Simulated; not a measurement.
# EuLuPt4: single-point calculation (part 1 of 2)

EuLuPt4 (12 atoms in the cell), computed with DFT, PBE, plane waves, PAW, spin-polarised.

Figures and captions count atoms from 1; the log counts them from 0 in places.

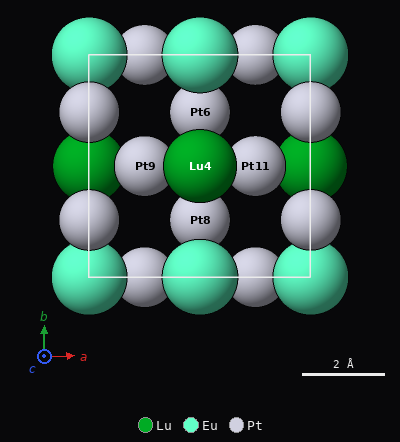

Figure 1. The structure as given in the input (spheres-only view of the cell of the calculation, along the c axis; atoms are numbered from 1 in the order of the input). An atom can appear more than once, as a periodic image.

Key numbers

- outcome: converged
- electrons treated: 228
- free energy: −147194.1988 eV
- Fermi energy: 19.339 eV
- gap on the k-point mesh: none (metallic)
- net moment of the cell: 0.00 μB
- integrated absolute moment: 13.72 μB
- largest force (length of the vector): 0.007 eV/Å
- hardware: 8 threads of Intel Xeon @ 2.50GHz (Skylake/Cascade Lake), 32 GiB of memory available, shared host
- wall time: 2.6 min (CPU time 20 min)
- peak memory: 2.6 GiB

Settings chosen away from the usual ones: scf.mixing.algorithm set to broyden; scf.mixing.beta set to 0.2; scf.mixing.ndim set to 4. Warnings of the run: the state was not tested for a lower one. Spin–orbit coupling is left out, which matters for Pt.

Input file
```yaml
crystal:
  lattice:
    - [7.43806e-05, -3.8508415381, 3.8526333687]
    - [-0.0004572787, 3.8621287449, 3.8639205756]
    - [-7.6992955947, 0.0005316593, 0.0003828981]
  atoms:
    - { symbol: Lu, position: [0.0022106857, 0.4998009925, 0.2499144275] }
    - { symbol: Eu, position: [0.5021384576, -0.0003831663, 0.7463981773], spin: 6.0 }
    - { symbol: Eu, position: [0.0021196331, -0.0002962274, 0.5018474263], spin: -6.0 }
    - { symbol: Lu, position: [0.5022530883, 0.4995729771, -0.0016683614] }
    - { symbol: Pt, position: [0.0021883333, 0.257280474, 0.8831300336] }
    - { symbol: Pt, position: [0.5021915856, 0.7420919187, 0.3651571785] }
    - { symbol: Pt, position: [0.0022257519, 0.7425808635, 0.8828764167] }
    - { symbol: Pt, position: [0.5021742661, 0.2567879826, 0.3653494664] }
    - { symbol: Pt, position: [0.2521442022, 0.4996634506, 0.6241029115] }
    - { symbol: Pt, position: [0.7521323341, -0.0003581403, 0.1241077433] }
    - { symbol: Pt, position: [0.7521499036, 0.4996300516, 0.6241461013] }
    - { symbol: Pt, position: [0.2521298385, -0.0003130431, 0.1241636262] }
basis:
  ecutwfc: 420
kpoints:
  mp_grid: { grid: [4, 4, 4] }
hamiltonian:
  xc: pbe
scf:
  occupations: { method: gaussian, width: 0.05 }
  lower_state_search: "off"
  mixing: { algorithm: broyden, beta: 0.2, ndim: 4 }
output:
  forces: true
  eigenvalues: true
  stress: true
magnetization:
  spin_polarized: true
```

Command:
```bash
dft run input.yaml --threads 8 --pin off --max-ram 14336MiB --backend cpu --events-out ev --progress --plain --runs-dir out
```

The program's output
```
Engine: dft, x86_64-unknown-linux-gnu
Pseudopotentials: kind: paw
Pseudopotential: Lu, paw, valence charge 25, recommended cutoff 420 eV (normal), Lu.paw
Pseudopotential: Eu, paw, valence charge 17, recommended cutoff 420 eV (normal), Eu.paw
Pseudopotential: Pt, paw, valence charge 18, recommended cutoff 420 eV (normal), Pt.paw
Functional definition: PBE
  parameter kappa = 0.804
  parameter beta = 0.06672455060314922
  exchange = pbe_x(kappa = kappa, mu = beta*pi^2/3)
  correlation = pbe_c(beta = beta)
Crystal: 12 atoms, lattice volume = 229.121 Å³
Basis set: ecut = 420 eV, 4481 PW (Γ), exchange–correlation on 80×80×108 points (8 copies of the dense FFT grid, shifted against one another)
Bands: 144, of which v1, the nominal top of the filled ones, is band 114 counted from 1 (113 counted from 0)
Symmetry: 1 space group operations
Space group: P1 (ITA 1), of the structure as read, at distance tolerance 6.1e-5 Å
Magnetic group: BNS 1.1 (UNI 1), of the structure as read, at distance tolerance 6.1e-5 Å
k-points: 36 of 64 (time reversal used)
Non-local potential: Lu, projectors of the file, l = 0: 3, l = 1: 2, l = 2: 2, l = 3: 3
Non-local potential: Eu, projectors of the file, l = 0: 3, l = 1: 2, l = 2: 2, l = 3: 3
Non-local potential: Pt, projectors of the file, l = 0: 3, l = 1: 2, l = 2: 2, l = 3: 1
PAW form: soft (Blöchl's): semilocal exchange-correlation on the pseudo side does not see the compensation charge
PAW one-centre angular grid: Lu, 590 points (default); XC on 64 Gauss nodes
PAW one-centre angular grid: Eu, 590 points (default); XC on 64 Gauss nodes
PAW one-centre angular grid: Pt, 590 points (default); XC on 64 Gauss nodes
Initial density: superposition of atomic densities (chi_scale 0.1, normalization cell, long waves kept (reshape's long-wave potential 0.17 eV rms))
Starting moments: Σ|m| = 12 μB on 2 of 12 sites
Starting magnetic order: compensated ferrimagnet; no operation exchanges its spin sublattices
Initial wavefunctions: pseudopotential atomic-orbital guess
Functional: x = pbe(κ = 0.804, μ = 0.2195149727645171), c = pbe(β = 0.06672455060314922)
SCF iter   1: F=—  HF=-147218.563873 eV  |F-HF|=—  |Δ(HF+E_count)|=         —  Δρ=2.03e-1 (↑2.03e-1 ↓2.03e-1)  dr2=3.16e2  dr2_m=6.12e1  M=0.000 μB ∫|m|=14.594 μB  β_m=1.00  ethr=3.10e-3  ⟨swp⟩=5.0  Hψ=44609  notcnv=0
preconditioner: auto → Kerker (q_TF=auto, 2.726 Å⁻¹)  [metal: Δε(μ)=0.016 eV  Ē_g=8.128 eV  σ=0.050 eV  W_gap=0.18  n_scr=90 (ndim 4)  ℏωp=29.4 eV  f_vac=0.000  D(μ)=14.81/eV (n_scr^D=144)]
spin=Collinear: Kerker preconditioning applied to the charge; magnetization (m = ρ↑ − ρ↓) channel mixes plain (no charge-response kernel on spin).
SCF iter   2: F=—  HF=-147179.011309 eV  |F-HF|=—  |Δ(HF+E_count)|=    3.96e1  Δρ=8.90e-2 (↑8.90e-2 ↓8.90e-2)  dr2=1.19e2  dr2_m=3.75e0  M=0.001 μB ∫|m|=11.606 μB  β_m=0.20  ethr=3.10e-3  ⟨swp⟩=4.0  Hψ=25915  notcnv=0  defer=1468  κ⁻¹=1.0e0(r=1)
SCF iter   3: F=—  HF=-147182.851428 eV  |F-HF|=—  |Δ(HF+E_count)|=    3.84e0  Δρ=6.52e-2 (↑6.52e-2 ↓6.52e-2)  dr2=3.76e1  dr2_m=3.44e0  M=-0.000 μB ∫|m|=14.272 μB  β_m=1.00  ethr=3.10e-3  ⟨swp⟩=4.1  Hψ=24082  notcnv=0  defer=1286  κ⁻¹=4.4e-1(r=2)
SCF iter   4: F=—  HF=-147184.096945 eV  |F-HF|=—  |Δ(HF+E_count)|=    1.25e0  Δρ=4.59e-2 (↑4.59e-2 ↓4.58e-2)  dr2=9.79e0  dr2_m=2.26e0  M=-0.000 μB ∫|m|=14.243 μB  β_m=1.00  ethr=3.10e-3  ⟨swp⟩=3.9  Hψ=20178  notcnv=0  defer=1682  κ⁻¹=5.7e-3(r=3)
SCF iter   5: F=—  HF=-147186.457947 eV  |F-HF|=—  |Δ(HF+E_count)|=    2.36e0  Δρ=2.90e-2 (↑2.90e-2 ↓2.90e-2)  dr2=4.42e0  dr2_m=7.09e-1  M=-0.000 μB ∫|m|=14.117 μB  β_m=1.00  ethr=3.10e-3  ⟨swp⟩=3.3  Hψ=16302  notcnv=0  defer=1618  κ⁻¹=3.4e-4(r=4)
SCF iter   6: F=—  HF=-147193.945316 eV  |F-HF|=—  |Δ(HF+E_count)|=    7.49e0  Δρ=2.36e-1 (↑2.36e-1 ↓2.34e-1)  dr2=3.13e2  dr2_m=5.74e1  M=-0.031 μB ∫|m|=6.668 μB  β_m=0.20  ethr=1.94e-3  ⟨swp⟩=5.1  Hψ=23163  notcnv=0  defer=1574  κ⁻¹=1.0e-4(r=4)
SCF iter   7: F=—  HF=-147194.858205 eV  |F-HF|=—  |Δ(HF+E_count)|=   9.13e-1  Δρ=1.87e-1 (↑1.81e-1 ↓1.87e-1)  dr2=2.35e2  dr2_m=2.72e1  M=0.103 μB ∫|m|=7.501 μB  β_m=0.20  ethr=1.94e-3  ⟨swp⟩=4.1  Hψ=19954  notcnv=0  defer=1276  κ⁻¹=7.9e-5(r=4)
SCF iter   8: F=—  HF=-147199.729370 eV  |F-HF|=—  |Δ(HF+E_count)|=    4.87e0  Δρ=3.13e-1 (↑3.13e-1 ↓1.89e-1)  dr2=4.86e2  dr2_m=5.04e1  M=-2.139 μB ∫|m|=5.077 μB  β_m=0.20  ethr=1.94e-3  ⟨swp⟩=2.7  Hψ=15896  notcnv=0  defer=1288  κ⁻¹=1.1e-4(r=4)
SCF iter   9: F=—  HF=-147191.854057 eV  |F-HF|=—  |Δ(HF+E_count)|=    7.88e0  Δρ=9.97e-2 (↑9.97e-2 ↓9.56e-2)  dr2=6.89e0  dr2_m=1.83e1  M=-0.016 μB ∫|m|=14.105 μB  β_m=1.00  ethr=1.94e-3  ⟨swp⟩=5.2  Hψ=27137  notcnv=0  defer=1138  κ⁻¹=1.4e-4(r=4)
SCF iter  10: F=—  HF=-147186.535262 eV  |F-HF|=—  |Δ(HF+E_count)|=    5.32e0  Δρ=3.70e-2 (↑3.68e-2 ↓3.70e-2)  dr2=6.26e0  dr2_m=1.51e0  M=0.001 μB ∫|m|=14.242 μB  β_m=1.00  ethr=1.94e-3  ⟨swp⟩=3.2  Hψ=22923  notcnv=0  defer=1682  κ⁻¹=1.1e-4(r=4)
SCF iter  11: F=—  HF=-147189.261698 eV  |F-HF|=—  |Δ(HF+E_count)|=    2.73e0  Δρ=2.89e-2 (↑2.78e-2 ↓2.89e-2)  dr2=4.70e0  dr2_m=7.10e-1  M=0.000 μB ∫|m|=14.212 μB  β_m=0.20  ethr=1.94e-3  ⟨swp⟩=3.0  Hψ=16066  notcnv=0  defer=1660
Mixer restart at iter 11: flushing history
spin-set hold released at iteration 11 (site moments contracting): the magnetisation degrees of freedom join the quasi-Newton model from the next iteration; the mixer history was flushed
SCF iter  12: F=—  HF=-147190.840002 eV  |F-HF|=—  |Δ(HF+E_count)|=    1.58e0  Δρ=1.36e-2 (↑1.22e-2 ↓1.36e-2)  dr2=1.27e0  dr2_m=1.10e-1  M=-0.013 μB ∫|m|=14.003 μB  β_m=0.20  ethr=1.94e-3  ⟨swp⟩=4.3  Hψ=16385  notcnv=0  defer=1659  κ⁻¹=1.0e0(r=1)
SCF iter  13: F=—  HF=-147192.898848 eV  |F-HF|=—  |Δ(HF+E_count)|=    2.06e0  Δρ=2.69e-2 (↑1.43e-2 ↓2.69e-2)  dr2=1.65e0  dr2_m=6.21e-1  M=0.204 μB ∫|m|=13.224 μB  β_m=0.20  ethr=5.57e-4  ⟨swp⟩=3.4  Hψ=20601  notcnv=0  defer=1646  κ⁻¹=1.0e-2(r=2)
SCF iter  14: F=—  HF=-147192.717687 eV  |F-HF|=—  |Δ(HF+E_count)|=   1.81e-1  Δρ=5.43e-3 (↑5.43e-3 ↓4.88e-3)  dr2=1.02e-1  dr2_m=3.75e-2  M=-0.048 μB ∫|m|=13.742 μB  β_m=0.34  ethr=5.57e-4  ⟨swp⟩=2.8  Hψ=12770  notcnv=0  defer=1646  κ⁻¹=4.9e-4(r=3)
SCF iter  15: F=—  HF=-147193.970794 eV  |F-HF|=—  |Δ(HF+E_count)|=    1.25e0  Δρ=2.10e-2 (↑1.95e-2 ↓2.10e-2)  dr2=2.57e0  dr2_m=3.39e-1  M=-0.005 μB ∫|m|=14.151 μB  β_m=0.35  ethr=4.45e-5  ⟨swp⟩=3.3  Hψ=23215  notcnv=0  defer=1643  κ⁻¹=3.7e-4(r=4)
SCF iter  16: F=—  HF=-147194.237078 eV  |F-HF|=—  |Δ(HF+E_count)|=   2.66e-1  Δρ=1.18e-2 (↑9.28e-3 ↓1.18e-2)  dr2=7.65e-1  dr2_m=9.23e-2  M=-0.022 μB ∫|m|=14.013 μB  β_m=0.63  ethr=4.45e-5  ⟨swp⟩=3.6  Hψ=23056  notcnv=0  defer=1635  κ⁻¹=1.5e-4(r=4)
SCF iter  17: F=—  HF=-147194.096906 eV  |F-HF|=—  |Δ(HF+E_count)|=   1.40e-1  Δρ=1.05e-2 (↑1.05e-2 ↓4.66e-3)  dr2=2.79e-1  dr2_m=7.44e-2  M=-0.076 μB ∫|m|=13.571 μB  β_m=0.80  ethr=4.45e-5  ⟨swp⟩=3.5  Hψ=17928  notcnv=0  defer=1633  κ⁻¹=8.8e-4(r=4)
SCF iter  18: F=—  HF=-147194.221709 eV  |F-HF|=—  |Δ(HF+E_count)|=   1.25e-1  Δρ=9.78e-3 (↑8.34e-3 ↓9.78e-3)  dr2=4.66e-1  dr2_m=8.62e-2  M=-0.015 μB ∫|m|=13.953 μB  β_m=0.20  ethr=4.45e-5  ⟨swp⟩=2.9  Hψ=19883  notcnv=0  defer=1634  κ⁻¹=5.7e-4(r=4)
SCF iter  19: F=—  HF=-147194.222146 eV  |F-HF|=—  |Δ(HF+E_count)|=   4.36e-4  Δρ=1.39e-2 (↑7.43e-3 ↓1.39e-2)  dr2=6.94e-1  dr2_m=1.17e-1  M=0.090 μB ∫|m|=13.420 μB  β_m=0.34  ethr=4.45e-5  ⟨swp⟩=3.1  Hψ=16700  notcnv=0  defer=1634  κ⁻¹=3.6e-4(r=4)
SCF iter  20: F=—  HF=-147194.200739 eV  |F-HF|=—  |Δ(HF+E_count)|=   2.14e-2  Δρ=3.39e-3 (↑2.47e-3 ↓3.39e-3)  dr2=5.18e-2  dr2_m=1.00e-2  M=-0.011 μB ∫|m|=13.798 μB  β_m=0.30  ethr=4.45e-5  ⟨swp⟩=2.2  Hψ=17537  notcnv=0  defer=1634  κ⁻¹=2.6e-5(r=4)
SCF iter  21: F=—  HF=-147194.197280 eV  |F-HF|=—  |Δ(HF+E_count)|=   3.46e-3  Δρ=5.52e-4 (↑4.52e-4 ↓5.52e-4)  dr2=1.72e-3  dr2_m=2.27e-4  M=-0.008 μB ∫|m|=13.724 μB  β_m=0.21  ethr=2.27e-5  ⟨swp⟩=1.9  Hψ=11316  notcnv=0  defer=1634  κ⁻¹=7.7e-6(r=4)
SCF iter  22: F=—  HF=-147194.195924 eV  |F-HF|=—  |Δ(HF+E_count)|=   1.36e-3  Δρ=2.00e-3 (↑1.55e-3 ↓2.00e-3)  dr2=1.85e-2  dr2_m=3.09e-3  M=-0.007 μB ∫|m|=13.766 μB  β_m=0.22  ethr=7.56e-7  ⟨swp⟩=3.0  Hψ=22907  notcnv=0  defer=1634  κ⁻¹=5.8e-6(r=4)
SCF iter  23: F=—  HF=-147194.194477 eV  |F-HF|=—  |Δ(HF+E_count)|=   1.45e-3  Δρ=2.38e-4 (↑2.05e-4 ↓2.38e-4)  dr2=3.71e-4  dr2_m=1.57e-5  M=-0.002 μB ∫|m|=13.724 μB  β_m=0.34  ethr=7.56e-7  ⟨swp⟩=2.0  Hψ=14636  notcnv=0  defer=1634  κ⁻¹=3.1e-6(r=4)
SCF iter  24: F=—  HF=-147194.198816 eV  |F-HF|=—  |Δ(HF+E_count)|=   4.34e-3  Δρ=1.97e-4 (↑1.31e-4 ↓1.97e-4)  dr2=1.35e-4  dr2_m=3.16e-5  M=0.003 μB ∫|m|=13.719 μB  β_m=0.22  ethr=1.63e-7  ⟨swp⟩=2.8  Hψ=16674  notcnv=0  defer=1634  κ⁻¹=6.2e-5(r=4)
SCF iter  25: F=—  HF=-147194.198838 eV  |F-HF|=—  |Δ(HF+E_count)|=   2.26e-5  Δρ=2.50e-4 (↑1.10e-4 ↓2.50e-4)  dr2=1.28e-4  dr2_m=5.81e-5  M=0.002 μB ∫|m|=13.716 μB  β_m=0.23  ethr=5.92e-8  ⟨swp⟩=1.9  Hψ=12887  notcnv=0  defer=1634  κ⁻¹=3.8e-4(r=4)
SCF iter  26: F=—  HF=-147194.198673 eV  |F-HF|=—  |Δ(HF+E_count)|=   1.65e-4  Δρ=6.91e-5 (↑4.54e-5 ↓6.91e-5)  dr2=6.23e-6  dr2_m=5.72e-6  M=0.001 μB ∫|m|=13.720 μB  β_m=0.28  ethr=5.62e-8  ⟨swp⟩=2.3  Hψ=15175  notcnv=0  defer=1634  κ⁻¹=4.3e-5(r=4)
SCF iter  27: F=—  HF=-147194.198672 eV  |F-HF|=—  |Δ(HF+E_count)|=   9.06e-7  Δρ=8.07e-5 (↑8.07e-5 ↓7.24e-5)  dr2=2.52e-5  dr2_m=6.15e-6  M=0.000 μB ∫|m|=13.718 μB  β_m=0.29  ethr=2.73e-9  ⟨swp⟩=3.0  Hψ=17450  notcnv=0  defer=1634  κ⁻¹=6.2e-3(r=4)
SCF iter  28: F=—  HF=-147194.198718 eV  |F-HF|=—  |Δ(HF+E_count)|=   4.65e-5  Δρ=6.80e-5 (↑6.80e-5 ↓4.40e-5)  dr2=1.44e-5  dr2_m=2.95e-6  M=-0.000 μB ∫|m|=13.718 μB  β_m=0.26  ethr=2.73e-9  ⟨swp⟩=2.0  Hψ=15022  notcnv=0  defer=1634  κ⁻¹=2.1e-3(r=4)
SCF iter  29: F=—  HF=-147194.198740 eV  |F-HF|=—  |Δ(HF+E_count)|=   2.13e-5  Δρ=5.76e-5 (↑5.76e-5 ↓4.42e-5)  dr2=1.25e-5  dr2_m=2.26e-6  M=0.000 μB ∫|m|=13.718 μB  β_m=0.23  ethr=2.73e-9  ⟨swp⟩=2.0  Hψ=12575  notcnv=0  defer=1634  κ⁻¹=8.7e-4(r=4)
SCF iter  30: F=—  HF=-147194.198721 eV  |F-HF|=—  |Δ(HF+E_count)|=   1.87e-5  Δρ=5.02e-5 (↑5.02e-5 ↓4.71e-5)  dr2=1.19e-5  dr2_m=2.10e-6  M=0.000 μB ∫|m|=13.718 μB  β_m=0.20  ethr=2.73e-9  ⟨swp⟩=2.0  Hψ=15689  notcnv=0  defer=1634  κ⁻¹=4.0e-3(r=4)
SCF iter  31: F=—  HF=-147194.198761 eV  |F-HF|=—  |Δ(HF+E_count)|=   4.01e-5  Δρ=4.74e-5 (↑3.08e-5 ↓4.74e-5)  dr2=8.07e-6  dr2_m=1.78e-6  M=0.000 μB ∫|m|=13.718 μB  β_m=0.24  ethr=2.73e-9  ⟨swp⟩=2.3  Hψ=15489  notcnv=0  defer=1634  κ⁻¹=2.0e-2(r=4)
SCF iter  32: F=—  HF=-147194.198800 eV  |F-HF|=—  |Δ(HF+E_count)|=   3.83e-5  Δρ=3.47e-5 (↑2.94e-5 ↓3.47e-5)  dr2=5.91e-6  dr2_m=1.26e-6  M=0.000 μB ∫|m|=13.718 μB  β_m=0.20  ethr=2.73e-9  ⟨swp⟩=2.6  Hψ=15287  notcnv=0  defer=1634  κ⁻¹=3.3e-2(r=4)
SCF iter  33: F=—  HF=-147194.198765 eV  |F-HF|=—  |Δ(HF+E_count)|=   3.45e-5  Δρ=2.96e-5 (↑2.34e-5 ↓2.96e-5)  dr2=2.74e-6  dr2_m=5.10e-7  M=-0.000 μB ∫|m|=13.719 μB  β_m=0.33  ethr=2.59e-9  ⟨swp⟩=3.2  Hψ=20329  notcnv=0  defer=1634  κ⁻¹=1.6e-2(r=4)
SCF iter  34: F=—  HF=-147194.198812 eV  |F-HF|=—  |Δ(HF+E_count)|=   4.66e-5  Δρ=1.03e-5 (↑7.57e-6 ↓1.03e-5)  dr2=6.41e-7  dr2_m=1.14e-7  M=0.000 μB ∫|m|=13.719 μB  β_m=0.20  ethr=1.20e-9  ⟨swp⟩=3.0  Hψ=17746  notcnv=0  defer=1634  κ⁻¹=1.9e-3(r=4)
SCF iter  35: F=—  HF=-147194.198810 eV  |F-HF|=—  |Δ(HF+E_count)|=   1.99e-6  Δρ=1.19e-5 (↑1.13e-5 ↓1.19e-5)  dr2=3.17e-7  dr2_m=1.85e-7  M=-0.000 μB ∫|m|=13.719 μB  β_m=0.31  ethr=2.81e-10  ⟨swp⟩=2.4  Hψ=16534  notcnv=0  defer=1634  κ⁻¹=3.6e-3(r=4)
SCF iter  36: F=—  HF=-147194.198814 eV  |F-HF|=—  |Δ(HF+E_count)|=   4.31e-6  Δρ=5.98e-6 (↑4.83e-6 ↓5.98e-6)  dr2=4.62e-8  dr2_m=5.02e-8  M=-0.000 μB ∫|m|=13.719 μB  β_m=0.36  ethr=4.39e-11  ⟨swp⟩=14.5  Hψ=79003  notcnv=0  κ⁻¹=4.1e-4(r=4)
SCF iter  37: F=—  HF=-147194.198814 eV  |F-HF|=—  |Δ(HF+E_count)|=   2.41e-7  Δρ=2.34e-6 (↑2.34e-6 ↓1.50e-6)  dr2=2.38e-8  dr2_m=3.34e-9  M=0.000 μB ∫|m|=13.719 μB  β_m=0.80  ethr=2.03e-11  ⟨swp⟩=7.5  Hψ=46856  notcnv=0  κ⁻¹=7.8e-4(r=4)
SCF iter  38: F=-147194.198814 eV  HF=-147194.198814 eV  |F-HF|=5.09e-9  |Δ(HF+E_count)|=   4.08e-7  Δρ=1.89e-6 (↑1.89e-6 ↓1.51e-6)  dr2=1.41e-8  dr2_m=2.46e-9  M=0.000 μB ∫|m|=13.719 μB  ethr=1.05e-11  ⟨swp⟩=6.0  Hψ=39317  notcnv=0
SCF 1 converged in 38 iterations: F = -147194.198814 eV  dr2 = 1.41e-8
  greatest PAW one-centre occupation: 1.000 electrons in one spin orbital (limit 2), on the Eu atom at site 2 (counted from 0), in its partial waves of l = 0
```
